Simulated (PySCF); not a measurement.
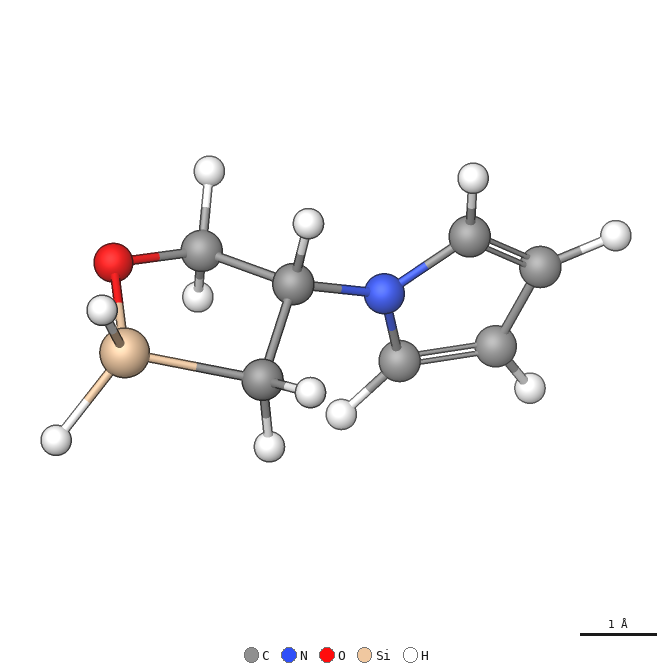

Rendered structure (ball-and-stick style). Multiple sticks mark multiple bonds (one Kekulé form).

The geometry was computed by an optimisation with PBE0-D3(BJ)/def2-SVP. No frequency run is at hand to confirm it as a minimum.

Identify the structure.

It has 21 atoms: 7 carbon, 11 hydrogen, 1 nitrogen, 1 oxygen and 1 silicon (C₇H₁₁NOSi). Its SMILES string is `c1ccn([C@H]2CO[SiH2]C2)c1`. Independent rings (smallest set): 2 of 5 members, 1 of them aromatic. Among its groups: Si–H bond, Si–O bond. This geometry has C1 symmetry. Coordination, clear cases only: 4 C trigonal planar; 1 N trigonal planar; 3 C tetrahedral; 1 O bent.

Timing: the PBE0-D3(BJ)/def2-SVP geometry optimisation behind this needed 2.7 min of wall time on one thread of Arm Neoverse V2. Shared host.
